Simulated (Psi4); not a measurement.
Run report: AlNH2Cl, frequency calculation

The run: frequency calculation of AlNH2Cl, multiplicity 2. Method and program: B3LYP/6-31G**, UKS, dispersion D4 (Psi4 1.11).

The geometry was optimised with B3LYP/6-31G**.

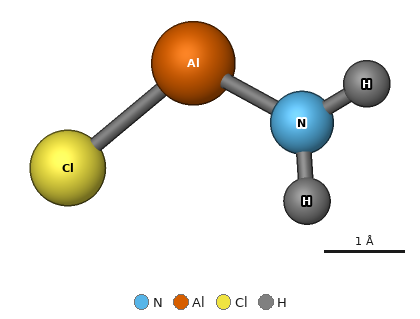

*The structure as given in the input (ball-and-stick view, seen at a tilt). Sticks mark near contacts.*

Bond lengths as drawn: Al–Cl 2.14 Å, Al–N 1.78 Å and H–N 1.01 Å.

## Input (alclh2n_ase.py)
```python
import numpy as np
from ase.calculators.psi4 import Psi4
from ase.io import read
from ase.vibrations import Vibrations

atoms = read('alclh2n.xyz')
calc = Psi4(atoms=atoms, method='b3lyp-d4', basis='6-31G**', memory='1600MB', num_threads=1, charge=0, multiplicity=2, label='calc', reference='uks')
atoms.calc = calc

vib = Vibrations(atoms, delta=0.005)
vib.run()
vib.summary()
```

## File alclh2n.xyz
```
5
AlClH2N
N     -0.550800     0.447175    -0.241213
Al     0.422347    -0.310394     1.039005
Cl     1.966696    -1.636780     0.377670
H     -1.310410     1.096611    -0.088163
H     -0.418748     0.265699    -1.228192
```

Run as:
```bash
python alclh2n_ase.py
```

## Log
```
gradient() will perform analytic gradient computation.

   => Loading Basis Set <=

    Name: 6-31G**
    Role: ORBITAL
    Keyword: BASIS

   => B3LYP-D4(BJ,EEQ)ATM: Empirical Dispersion <=

        a1 =       0.408680
        a2 =       4.538071
       alp =      16.000000
        s6 =       1.000000
        s8 =       2.029294
        s9 =       1.000000
        ga =       3.000000
        gc =       2.000000
        wf =       6.000000

         ---------------------------------------------------------
                                   SCF
                              UKS Reference
                        1 Threads,   1525 MiB Core
         ---------------------------------------------------------

  ==> Geometry <==

    Molecular point group: c1
    Full point group: C1

    Geometry (in Angstrom), charge = 0, multiplicity = 2:

       Center              X                  Y                   Z               Mass
    ------------   -----------------  -----------------  -----------------  -----------------
         N           -1.457737220133     1.190757012145    -0.709876778166    14.003074004430
         AL          -0.484590220133     0.433188012145     0.570341221834    26.981538530000
         CL           1.059758779867    -0.893197987855    -0.090993778166    34.968852682000
         H           -2.217347220133     1.840193012145    -0.556826778166     1.007825032230
         H           -1.325685220133     1.009281012145    -1.691855778166     1.007825032230

  Running in c1 symmetry.

  Rotational constants: A =      0.90099  B =      0.12045  C =      0.10625 [cm^-1]
  Rotational constants: A =  27010.89355  B =   3610.93408  C =   3185.14551 [MHz]
  Nuclear repulsion =  118.547221317729225

  Charge       = 0
  Multiplicity = 2
  Electrons    = 39
  Nalpha       = 20
  Nbeta        = 19

  ==> Algorithm <==

  SCF Algorithm Type is DF.
  DIIS enabled.
  MOM disabled.
  Fractional occupation disabled.
  Guess Type is SAD.
  Energy threshold   = 1.00e-08
  Density threshold  = 1.00e-08
  Integral threshold = 1.00e-12

  ==> Primary Basis <==

  Basis Set: 6-31G**
    Blend: 6-31G**
    Number of shells: 28
    Number of basis functions: 63
    Number of Cartesian functions: 63
    Spherical Harmonics?: false
    Max angular momentum: 2

  ==> DFT Potential <==

   => LibXC <=

    Version 7.1.2

   => Composite Functional: B3LYP-D4BJEEQATM <=

    B3LYP-d4bjeeqatm Hyb-GGA Exchange-Correlation Functional

    Deriv               =              1
    GGA                 =           TRUE
    Meta                =          FALSE

    Exchange Hybrid     =           TRUE
    MP2 Hybrid          =          FALSE

   => Exchange Functionals <=

    0.0800   Slater exchange
    0.7200         Becke 88

   => Exact (HF) Exchange <=

    0.2000               HF

   => Correlation Functionals <=

    0.1900   Vosko, Wilk & Nusair (VWN5_RPA)
    0.8100   Lee, Yang & Parr

   => LibXC Density Thresholds  <==

    XC_HYB_GGA_XC_B3LYP:  1.00E-15

   => Molecular Quadrature <=

    Radial Scheme          =       TREUTLER
    Pruning Scheme         =           NONE
    Nuclear Scheme         =       TREUTLER

    Blocking Scheme        =         OCTREE
    BS radius alpha        =              1
    Pruning alpha          =              1
    Radial Points          =             75
    Spherical Points       =            302
    Total Points           =         108577
    Total Blocks           =            876
    Max Points             =            256
    Max Functions          =             62
    Weights Tolerance      =       1.00E-15

   => Loading Basis Set <=

    Name: (6-31G** AUX)
    Role: JKFIT
    Keyword: DF_BASIS_SCF

  ==> Integral Setup <==

  DFHelper Memory: AOs need 0.013 GiB; user supplied 0.959 GiB.
  SCF_SUBTYPE=INCORE selected. In-core MEM_DF algorithm will be used.
  Using in-core AOs.

  ==> MemDFJK: Density-Fitted J/K Matrices <==

    J tasked:                   Yes
    K tasked:                   Yes
    wK tasked:                   No
    Memory [MiB]:               981
    Algorithm:                 Core
    Schwarz Cutoff:           1E-12
    Mask sparsity (%):       2.8723
    Fitting Condition:        1E-10

   => Auxiliary Basis Set <=

  Basis Set: (6-31G** AUX)
    Blend: CC-PVDZ-JKFIT
    Number of shells: 114
    Number of basis functions: 391
    Number of Cartesian functions: 391
    Spherical Harmonics?: false
    Max angular momentum: 3

  Cached 100.0% of DFT collocation blocks in 0.159 [GiB].

  Minimum eigenvalue in the overlap matrix is 1.0262597058E-02.
  Reciprocal condition number of the overlap matrix is 1.7330929145E-03.
    Using symmetric orthogonalization.

  ==> Pre-Iterations <==

  SCF Guess: Superposition of Atomic Densities via on-the-fly atomic UHF (no occupation information).

   -------------------------
    Irrep   Nso     Nmo
   -------------------------
     A         63      63
   -------------------------
    Total      63      63
   -------------------------

  ==> Iterations <==

                           Total Energy        Delta E     RMS |[F,P]|

   @DF-UKS iter SAD:  -758.17414355522180   -7.58174e+02   0.00000e+00
   @DF-UKS iter   1:  -758.33049447900271   -1.56351e-01   1.35594e-02 ADIIS/DIIS
   @DF-UKS iter   2:  -757.03493154013279    1.29556e+00   2.34047e-02 ADIIS/DIIS
   @DF-UKS iter   3:  -758.62906582505809   -1.59413e+00   3.09256e-03 ADIIS/DIIS
   @DF-UKS iter   4:  -758.65584159271566   -2.67758e-02   1.36754e-03 ADIIS/DIIS
   @DF-UKS iter   5:  -758.65994422620179   -4.10263e-03   3.81847e-04 ADIIS/DIIS
   @DF-UKS iter   6:  -758.66031825963864   -3.74033e-04   1.18617e-04 ADIIS/DIIS
   @DF-UKS iter   7:  -758.66035578080960   -3.75212e-05   1.77443e-05 DIIS
   @DF-UKS iter   8:  -758.66035740493783   -1.62413e-06   6.57666e-06 DIIS
   @DF-UKS iter   9:  -758.66035764152412   -2.36586e-07   1.97936e-06 DIIS
   @DF-UKS iter  10:  -758.66035767833819   -3.68141e-08   7.03048e-07 DIIS
   @DF-UKS iter  11:  -758.66035768138329   -3.04510e-09   2.22997e-07 DIIS
   @DF-UKS iter  12:  -758.66035768152437   -1.41085e-10   6.83129e-08 DIIS
   @DF-UKS iter  13:  -758.66035768154006   -1.56888e-11   1.14088e-08 DIIS
   @DF-UKS iter  14:  -758.66035768154029   -2.27374e-13   4.64292e-09 DIIS
  Energy and wave function converged.

  ==> Post-Iterations <==

   Electrons on quadrature grid:
      Nalpha   =   20.0000009807 ; deviation = 9.807e-07
      Nbeta    =   19.0000010084 ; deviation = 1.008e-06
      Ntotal   =   39.0000019891 ; deviation = 1.989e-06

   @Spin Contamination Metric:   1.627829095E-03
   @S^2 Expected:                7.500000000E-01
   @S^2 Observed:                7.516278291E-01
   @S   Expected:                5.000000000E-01
   @S   Observed:                5.000000000E-01

    Orbital Energies [Eh]
    ---------------------

    Alpha Occupied:

       1A   -101.519069     2A    -56.078960     3A    -14.321861
       4A     -9.437260     5A     -7.197956     6A     -7.193200
       7A     -7.192962     8A     -4.164476     9A     -2.718716
      10A     -2.717867    11A     -2.714467    12A     -0.836622
      13A     -0.796872    14A     -0.488216    15A     -0.447143
      16A     -0.375933    17A     -0.321395    18A     -0.318161
      19A     -0.267519    20A     -0.217105

    Alpha Virtual:

      21A     -0.033806    22A      0.023121    23A      0.030388
      24A      0.116650    25A      0.130506    26A      0.151875
      27A      0.174210    28A      0.234137    29A      0.269698
      30A      0.378702    31A      0.416382    32A      0.418593
      33A      0.487498    34A      0.510350    35A      0.519417
      36A      0.567816    37A      0.616974    38A      0.675567
      39A      0.759736    40A      0.829070    41A      0.866458
      42A      0.873023    43A      0.889178    44A      0.892464
      45A      0.927315    46A      0.956782    47A      1.056742
      48A      1.120299    49A      1.247392    50A      1.469602
      51A      1.741048    52A      2.046275    53A      2.058667
      54A      2.169189    55A      2.234896    56A      2.378928
      57A      2.521966    58A      2.599709    59A      2.919444
      60A      3.266850    61A      3.396007    62A      3.874630
      63A      4.268989

    Beta Occupied:

       1A   -101.518223     2A    -56.076118     3A    -14.319975
       4A     -9.436435     5A     -7.195763     6A     -7.192729
       7A     -7.192124     8A     -4.160157     9A     -2.715815
      10A     -2.713311    11A     -2.710152    12A     -0.833430
      13A     -0.791804    14A     -0.486116    15A     -0.435523
      16A     -0.366410    17A     -0.319524    18A     -0.314003
      19A     -0.266543

    Beta Virtual:

      20A     -0.111437    21A     -0.011361    22A      0.035435
      23A      0.039688    24A      0.130057    25A      0.136057
      26A      0.158738    27A      0.184036    28A      0.247382
      29A      0.286286    30A      0.385184    31A      0.438877
      32A      0.444605    33A      0.510158    34A      0.516573
      35A      0.529158    36A      0.571897    37A      0.629915
      38A      0.681536    39A      0.761561    40A      0.835256
      41A      0.870254    42A      0.876541    43A      0.891601
      44A      0.894204    45A      0.940231    46A      0.962977
      47A      1.061432    48A      1.123877    49A      1.254379
      50A      1.470304    51A      1.744966    52A      2.048585
      53A      2.071382    54A      2.170834    55A      2.239206
      56A      2.383111    57A      2.523332    58A      2.601497
      59A      2.922236    60A      3.268519    61A      3.398189
      62A      3.878524    63A      4.271119

    Final Occupation by Irrep:
              A
    DOCC [    19 ]
    SOCC [     1 ]
    NA   [    20 ]
    NB   [    19 ]

  @DF-UKS Final Energy:  -758.66035768154029

   => Energetics <=

    Nuclear Repulsion Energy =            118.5472213177292247
    One-Electron Energy =               -1284.6593052622818050
    Two-Electron Energy =                 451.4875097326988111
    DFT Exchange-Correlation Energy =     -44.0300395490448366
    Empirical Dispersion Energy =          -0.0057439206417653
    VV10 Nonlocal Energy =                  0.0000000000000000
    Total Energy =                       -758.6603576815404040

  UHF NO Occupations:
  HONO-2 :   18  A 1.9996818
  HONO-1 :   19  A 1.9995695
  HONO-0 :   20  A 1.0000000
  LUNO+0 :   21  A 0.0004305
  LUNO+1 :   22  A 0.0003182
  LUNO+2 :   23  A 0.0000395
  LUNO+3 :   24  A 0.0000083

Computation Completed

Properties will be evaluated at   0.000000,   0.000000,   0.000000 [a0]

Properties computed using the SCF density matrix

 Multipole Moments:

 ------------------------------------------------------------------------------------
     Multipole            Electronic (a.u.)      Nuclear  (a.u.)        Total (a.u.)
 ------------------------------------------------------------------------------------

 L = 1.  Multiply by 2.5417464519 to convert [e a0] to [Debye]
 Dipole X            :          2.9816582           -3.8379706           -0.8563124
 Dipole Y            :         -2.3796180            3.0837524            0.7041343
 Dipole Z            :          2.5209544           -2.5516563           -0.0307019
 Magnitude           :                                                    1.1090621

 ------------------------------------------------------------------------------------

	total time  =          7 seconds =       0.12 minutes

         ------------------------------------------------------------
                                   SCF GRAD
         ------------------------------------------------------------

  ==> Geometry <==

    Molecular point group: c1
    Full point group: C1

    Geometry (in Angstrom), charge = 0, multiplicity = 2:

       Center              X                  Y                   Z               Mass
    ------------   -----------------  -----------------  -----------------  -----------------
         N           -1.457737220133     1.190757012145    -0.709876778166    14.003074004430
         AL          -0.484590220133     0.433188012145     0.570341221834    26.981538530000
         CL           1.059758779867    -0.893197987855    -0.090993778166    34.968852682000
         H           -2.217347220133     1.840193012145    -0.556826778166     1.007825032230
         H           -1.325685220133     1.009281012145    -1.691855778166     1.007825032230

  Nuclear repulsion =  118.547221317729225

  ==> Basis Set <==

  Basis Set: 6-31G**
    Blend: 6-31G**
    Number of shells: 28
    Number of basis functions: 63
    Number of Cartesian functions: 63
    Spherical Harmonics?: false
    Max angular momentum: 2

  ==> DFJKGrad: Density-Fitted SCF Gradients <==

    Gradient:                    1
    J tasked:                  Yes
    K tasked:                  Yes
    wK tasked:                  No
    Integrals threads:           1
    Memory [MiB]:             1144
    Schwarz Cutoff:          1E-12
    Fitting Condition:       1E-10

   => Auxiliary Basis Set <=

  Basis Set: (6-31G** AUX)
    Blend: CC-PVDZ-JKFIT
    Number of shells: 114
    Number of basis functions: 391
    Number of Cartesian functions: 391
    Spherical Harmonics?: false
    Max angular momentum: 3

  ==> DFT Potential <==

   => LibXC <=

    Version 7.1.2

   => Composite Functional: B3LYP-D4BJEEQATM <=

    B3LYP-d4bjeeqatm Hyb-GGA Exchange-Correlation Functional

    Deriv               =              1
    GGA                 =           TRUE
    Meta                =          FALSE

    Exchange Hybrid     =           TRUE
    MP2 Hybrid          =          FALSE

   => Exchange Functionals <=

    0.0800   Slater exchange
    0.7200         Becke 88

   => Exact (HF) Exchange <=

    0.2000               HF

   => Correlation Functionals <=

    0.1900   Vosko, Wilk & Nusair (VWN5_RPA)
    0.8100   Lee, Yang & Parr

   => LibXC Density Thresholds  <==

    XC_HYB_GGA_XC_B3LYP:  1.00E-15

   => Molecular Quadrature <=

    Radial Scheme          =       TREUTLER
    Pruning Scheme         =           NONE
    Nuclear Scheme         =       TREUTLER

    Blocking Scheme        =         OCTREE
    BS radius alpha        =              1
    Pruning alpha          =              1
    Radial Points          =             75
    Spherical Points       =            302
    Total Points           =         108577
    Total Blocks           =            876
    Max Points             =            256
    Max Functions          =             62
    Weights Tolerance      =       1.00E-15

  -Total Gradient:
     Atom            X                  Y                   Z
    ------   -----------------  -----------------  -----------------
       1        0.001112721038    -0.001086867761    -0.004528246145
       2       -0.000165322659    -0.000046706636    -0.000258936104
       3       -0.000165742401     0.000221978884    -0.000056039295
       4       -0.000221885274     0.000234727677    -0.000157350131
       5       -0.000621505439     0.000721001151     0.004980088771

	total time  =          1 seconds =       0.02 minutes
```

## Standard output
```
---------------------
  #    meV     cm^-1
---------------------
  0    3.4i     27.4i
  1    1.5i     12.1i
  2    1.0i      8.2i
  3    0.2i      1.8i
  4    0.0i      0.3i
  5    0.0       0.0
  6   21.4     172.6
  7   37.2     300.4
  8   45.7     368.3
  9   58.1     468.3
 10   82.8     668.0
 11  100.9     814.1
 12  193.3    1558.8
 13  443.4    3575.9
 14  456.5    3681.8
---------------------
Zero-point energy: 0.720 eV
```

## Key numbers

```json
{"quantity": "outcome", "value": "converged"}
{"quantity": "total energy", "value": "−758.660384 hartree"}
{"quantity": "dispersion energy", "value": "−0.005743 hartree"}
{"quantity": "basis functions", "value": "63"}
{"quantity": "⟨S²⟩", "value": "0.752"}
{"quantity": "dipole moment", "value": "2.82 D"}
{"quantity": "hardware", "value": "1 thread of Intel Xeon @ 2.50GHz (Skylake/Cascade Lake), 160 GiB of memory available, shared host"}
{"quantity": "wall time", "value": "4 min"}
{"quantity": "peak memory", "value": "0.88 GiB"}
```
